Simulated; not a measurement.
# Y on the Pt(110) surface

Y atoms on one face of a Pt(110) slab of five planes, one for each atom of the outermost plane. The atoms were relaxed with PBE. Deeper planes are drawn paler.

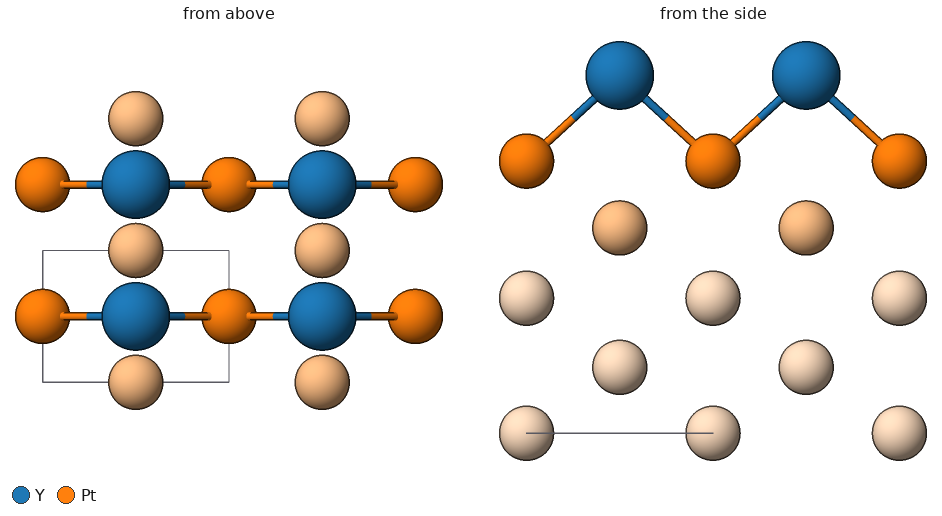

Each Y sits on a bridge between two atoms, 1.80 Å above the outermost plane of Pt, with Y–Pt distances of 2.66 Å. Whether another site would be lower in energy isn't told by this run.

The run (relaxation of atoms, PBE, YPt5, 6 atoms, k-mesh 8×11×1, cutoff 420 eV) took 64 s on 8 threads of Arm Neoverse V1, shared host.
